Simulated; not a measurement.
Run report: CH8BNO, geometry relaxation (part 1 of 2)

The run: geometry relaxation of CH8BNO. Method and program: RKS PBE0-D4/6-31G*.

The input holds or restrains some coordinates. It belongs to a series of runs on one base structure; here: pulled along the bonds that form and break, towards end B. Figures and captions count atoms from 1; the log counts them from 0 in places.

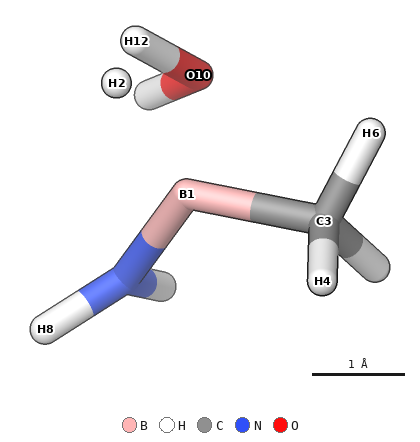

**Figure 1.** The starting structure (stick view, seen at a tilt; atoms are numbered from 1 in the order of the input). Bond lengths as drawn: B–C 1.60 Å, B–N 1.55 Å, C–H 1.11 Å, H–N 1.06 Å and H–O 1.01 to 1.26 Å.

## Input file
```yaml
crystal:
  periodic: [false, false, false]
  atoms:
    - { symbol: B, position_ang: [0.0, 0.0, 0.0] }
    - { symbol: H, position_ang: [0.0, 0.0, 1.54] }
    - { symbol: C, position_ang: [1.3856, 0.0, -0.8] }
    - { symbol: H, position_ang: [1.7152, -1.0462, -0.9702] }
    - { symbol: H, position_ang: [1.2491, 0.508, -1.7774] }
    - { symbol: H, position_ang: [2.1552, 0.5381, -0.2082] }
    - { symbol: "N", position_ang: [-1.3423, 0.0, -0.775] }
    - { symbol: H, position_ang: [-2.0112, -0.8164, -0.6764] }
    - { symbol: H, position_ang: [-1.5914, 0.8164, -1.4036] }
    - { symbol: O, position_ang: [-0.2139, 1.6086, 0.5392] }
    - { symbol: H, position_ang: [-1.1525, 1.9139, 0.3252] }
    - { symbol: H, position_ang: [-0.1135, 0.8538, 1.537] }
basis:
  gaussian: { orbitals: "6-31G*" }
hamiltonian:
  xc: pbe0
  dispersion: d4
relax:
  f_tol: 0.15
  max_steps: 25
  restrain:
    - { distance: [0, 9], at: 1.41, k: 30.0 }
    - { distance: [11, 1], at: 0.66, k: 30.0 }
    - { distance: [0, 1], at: 2.39, k: 30.0 }
    - { distance: [11, 9], at: 2.21, k: 30.0 }
output:
  orbitals: {}
```

Launch command:
```bash
dft run input.yaml --threads 1 --pin off --max-ram 2048MiB --backend cpu --events-out ev --progress --plain --runs-dir out
```

## The program's output
```
The last accepted step is kept in [file] (removed where the run ends without a failure and the disk answers)
Engine: dft, x86_64-unknown-linux-gnu
Functional definition: PBE0
  parameter a = 0.25
  parameter kappa = 0.804
  parameter beta = 0.06672455060314922
  exchange = (1 - a)*pbe_x(kappa = kappa, mu = beta*pi^2/3) + a*exact_x
  correlation = pbe_c(beta = beta)
903 factors; integrals over basis functions are off by at most 5.5e-4 eV
mean field evaluation 1: about -5362.4844 eV, gradient 6.8e1 eV
mean field evaluation 2: about -5352.4259 eV, gradient 9.7e1 eV
mean field evaluation 4: about -5371.4733 eV, gradient 4.3e0 eV
mean field evaluation 8: about -5371.5256 eV, gradient 3.8e-1 eV
mean field evaluation 16: about -5371.5260 eV, gradient 4.1e-5 eV
mean field -5371.52598367 eV, -197.3999389487 hartree, gradient 4.1e-5 eV, S^2 0.000000; 0 other end points of the search recorded, 0 dependent functions left out
the calculation of the forces begins
reference -5371.52600152 eV, -197.3999396049 hartree; 17, 17 occupied and 59, 59 virtual orbitals, 903 factors
relax step   1: F+E_penalty+E_count = -5371.67316686 eV  Δ(F+E_penalty+E_count) = +0.000e0 eV  max|allowed force component| = 4.229e0 eV/Å  E_restraint = 26.47138437 eV  max|allowed force component, restraints' pulls added| = 2.565e1 eV/Å  Δτ_max = 0.0000 Å  (27 SCF iters, accepted)
  distance B 0 - O 9 = 1.7100 Å
  distance H 11 - H 1 = 0.8613 Å
  distance B 0 - H 1 = 1.5400 Å
  distance H 11 - O 9 = 1.2552 Å
these checks for a lower state are left out or cut short: starts, cluster_reference, orbital_swaps, neighbouring_geometries, increment
903 factors; integrals over basis functions are off by at most 6.0e-4 eV
mean field -5372.62895209 eV, -197.4404722905 hartree, gradient 1.6e-5 eV, S^2 0.000000; 0 other end points of the search recorded, 0 dependent functions left out
[... from here on the field's lines of each further geometry are left out, up to the last ...]
relax step   2: F+E_penalty+E_count = -5372.77754619 eV  Δ(F+E_penalty+E_count) = -1.104e0 eV  max|allowed force component| = 5.789e0 eV/Å  E_restraint = 11.15155902 eV  max|allowed force component, restraints' pulls added| = 1.924e1 eV/Å  Δτ_max = 0.1949 Å  (34 SCF iters, accepted)
relax step   3: F+E_penalty+E_count = -5374.19118750 eV  Δ(F+E_penalty+E_count) = -1.414e0 eV  max|allowed force component| = 4.363e0 eV/Å  E_restraint = 2.47946023 eV  max|allowed force component, restraints' pulls added| = 9.863e0 eV/Å  Δτ_max = 0.1950 Å  (30 SCF iters, accepted)
relax step   4: F+E_penalty+E_count = -5375.03169826 eV  Δ(F+E_penalty+E_count) = -8.405e-1 eV  max|allowed force component| = 1.780e0 eV/Å  E_restraint = 0.06037662 eV  max|allowed force component, restraints' pulls added| = 2.371e0 eV/Å  Δτ_max = 0.1944 Å  (27 SCF iters, accepted)
relax step   5: F+E_penalty+E_count = -5375.43528798 eV  Δ(F+E_penalty+E_count) = -4.036e-1 eV  max|allowed force component| = 1.246e0 eV/Å  E_restraint = 0.05433525 eV  max|allowed force component, restraints' pulls added| = 1.035e0 eV/Å  Δτ_max = 0.1946 Å  (26 SCF iters, accepted)
relax step   6: F+E_penalty+E_count = -5375.71877170 eV  Δ(F+E_penalty+E_count) = -2.835e-1 eV  max|allowed force component| = 1.340e0 eV/Å  E_restraint = 0.05387820 eV  max|allowed force component, restraints' pulls added| = 1.058e0 eV/Å  Δτ_max = 0.1996 Å  (27 SCF iters, accepted)
relax step   7: F+E_penalty+E_count = -5375.93018377 eV  Δ(F+E_penalty+E_count) = -2.114e-1 eV  max|allowed force component| = 1.418e0 eV/Å  E_restraint = 0.04863625 eV  max|allowed force component, restraints' pulls added| = 6.566e-1 eV/Å  Δτ_max = 0.2000 Å  (26 SCF iters, accepted)
relax step   8: F+E_penalty+E_count = -5376.05336195 eV  Δ(F+E_penalty+E_count) = -1.232e-1 eV  max|allowed force component| = 1.474e0 eV/Å  E_restraint = 0.04836874 eV  max|allowed force component, restraints' pulls added| = 4.081e-1 eV/Å  Δτ_max = 0.2000 Å  (26 SCF iters, accepted)
relax step   9: F+E_penalty+E_count = -5376.10900650 eV  Δ(F+E_penalty+E_count) = -5.564e-2 eV  max|allowed force component| = 1.536e0 eV/Å  E_restraint = 0.04442493 eV  max|allowed force component, restraints' pulls added| = 3.997e-1 eV/Å  Δτ_max = 0.2000 Å  (27 SCF iters, accepted)
the calculation of the forces begins
reference -5375.96965717 eV, -197.5632409378 hartree; 17, 17 occupied and 59, 59 virtual orbitals, 903 factors
relax step  10: F+E_penalty+E_count = -5376.11721790 eV  Δ(F+E_penalty+E_count) = -8.211e-3 eV  max|allowed force component| = 1.548e0 eV/Å  E_restraint = 0.04154570 eV  max|allowed force component, restraints' pulls added| = 1.419e-1 eV/Å  Δτ_max = 0.1468 Å  (27 SCF iters, accepted)
  distance B 0 - O 9 = 1.3950 Å
  distance H 11 - H 1 = 0.7085 Å
  distance B 0 - H 1 = 2.4016 Å
  distance H 11 - O 9 = 2.2178 Å
903 factors; integrals over basis functions are off by at most 9.6e-4 eV
mean field evaluation 96: about -5375.9696 eV, gradient 2.4e-5 eV
```

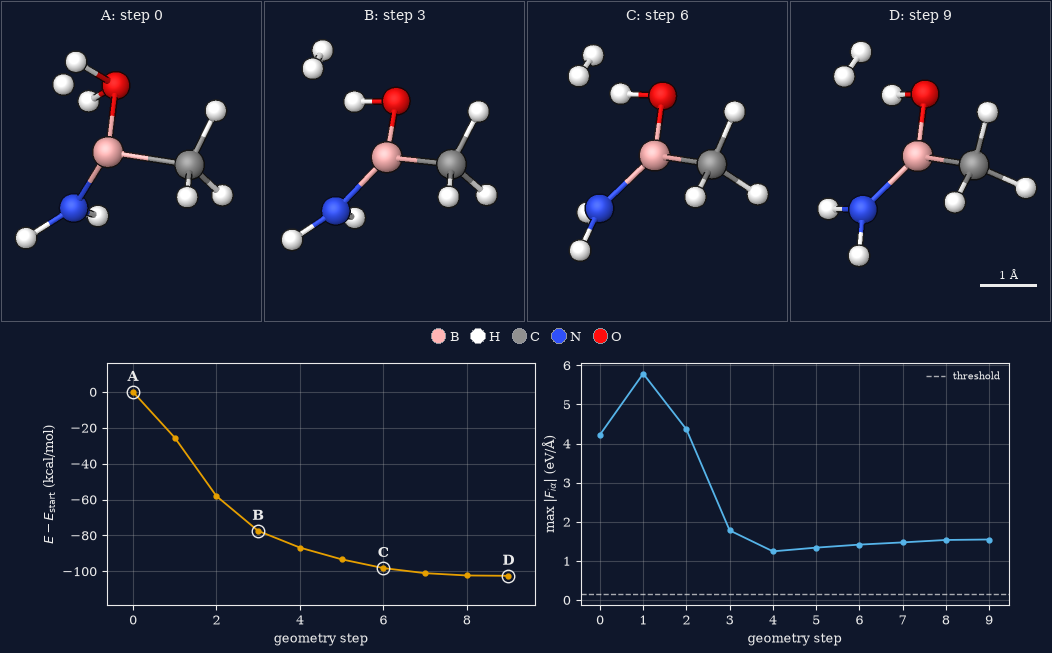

**Figure 2.** Frames of the restrained relaxation (ball-and-stick view, seen at a tilt) above the curves, on which the letters mark them (the first geometry is step 0 here and step 1 in the log).

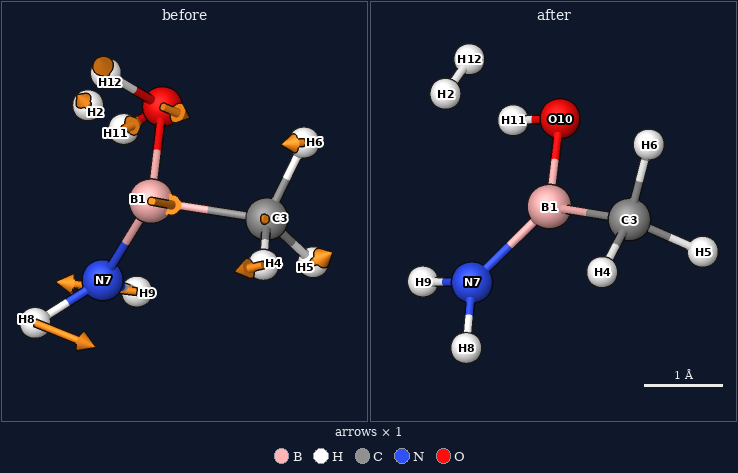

**Figure 3.** Before (left) and after (right) the restrained relaxation, at one scale (ball-and-stick view, seen at a tilt). The orange arrows give the displacements, at true length. After 9 geometry steps the energy has fallen by 102.5 kcal/mol. The largest force component goes from 4.2 to 1.5 eV/Å. H9 moves most after the best rigid fit: 1.09 Å. Largest moves by element: H 1.09 Å, B 0.81 Å, O 0.52 Å, C 0.12 Å, N 0.04 Å. Among the contacts that change: O10–H12 1.255 → 2.218 Å, B1–O10 1.710 → 1.395 Å, H2–H12 0.861 → 0.708 Å, B1–N7 1.550 → 1.413 Å. Among the angles that change: N7–B1–O10 92.8° → 121.4°, C3–B1–O10 105.4° → 117.3°, H8–N7–H9 120.0° → 113.2°. (Atoms are counted from 1 in the order of the input.)

```
mean field -5375.96963889 eV, -197.5632402662 hartree, gradient 2.5e-5 eV, S^2 0.000000; 1 other end points of the search recorded, 0 dependent functions left out
the calculation of the forces begins
reference -5375.96965717 eV, -197.5632409378 hartree; 17, 17 occupied and 59, 59 virtual orbitals, 903 factors
Total energy: -5376.11723618 eV, -197.5686643663 hartree
Atom 0 at    -0.136842     0.652401    -0.468511 Å, force    -0.029500     0.502103    -0.023828 eV/Å
Atom 1 at     0.023082    -0.115131     1.801465 Å, force    -0.206543    -1.548331     0.235888 eV/Å
Atom 2 at     1.271650     0.011285    -0.773641 Å, force     0.003576    -0.020367    -0.073129 eV/Å
Atom 3 at     1.241768    -1.079518    -0.884694 Å, force    -0.012170     0.033689     0.003853 eV/Å
Atom 4 at     1.664648     0.422916    -1.713046 Å, force     0.008342    -0.010414     0.000343 eV/Å
Atom 5 at     2.003587     0.254016     0.002288 Å, force    -0.008760     0.018445     0.027984 eV/Å
Atom 6 at    -1.335209    -0.019024    -0.801097 Å, force    -0.093099     0.053983    -0.071651 eV/Å
Atom 7 at    -1.331686    -0.916543    -1.261139 Å, force     0.001789     0.050282     0.031644 eV/Å
Atom 8 at    -2.261366     0.376362    -0.705870 Å, force     0.099638    -0.078206     0.017782 eV/Å
Atom 9 at    -0.150153     1.922292     0.108744 Å, force    -0.111073    -0.185121    -0.513217 eV/Å
Atom 10 at    -1.044364     2.284627     0.173104 Å, force     0.116737    -0.074318     0.036499 eV/Å
Atom 11 at     0.135185     0.582516     1.852997 Å, force     0.231063     1.258255     0.327832 eV/Å
Dipole moment:    -0.525042    -0.124160    -0.160820 e Å
```

## Trajectory as extended XYZ (Å, eV, eV/Å), 10 frames, from step=1 to step=10
```
12
Properties=species:S:1:pos:R:3:forces:R:3 step=1 energy=-5371.67317
B     0.0000    0.0000    0.0000   -2.4565   4.2286  -1.2844
H     0.0000    0.0000    1.5400    0.5176  -4.0634  -0.3454
C     1.3856    0.0000   -0.8000    0.1187  -0.9434   1.2078
H     1.7152   -1.0462   -0.9702    0.1790   0.4953  -0.1717
H     1.2491    0.5080   -1.7774   -0.1447  -0.2610   0.5275
H     2.1552    0.5381   -0.2082   -0.1801  -0.3431  -0.3946
N    -1.3423    0.0000   -0.7750   -0.1449  -2.3950   1.0983
H    -2.0112   -0.8164   -0.6764    1.0263   1.8432  -0.8379
H    -1.5914    0.8164   -1.4036    0.4451  -1.8108   1.2529
O    -0.2139    1.6086    0.5392   -0.2691   2.1556  -0.0369
H    -1.1525    1.9139    0.3252    1.6535  -0.9455   0.6388
H    -0.1135    0.8538    1.5370   -0.7450   2.0397  -1.6545
```

Time and hardware: the PBE0-D4/6-31G* relaxation behind this (12 atoms in its input) needed 28 s of wall time on one thread of Intel Xeon Platinum 8488C (Sapphire Rapids), with a peak memory of 0.17 GiB. The host was shared, and the program was a development build.
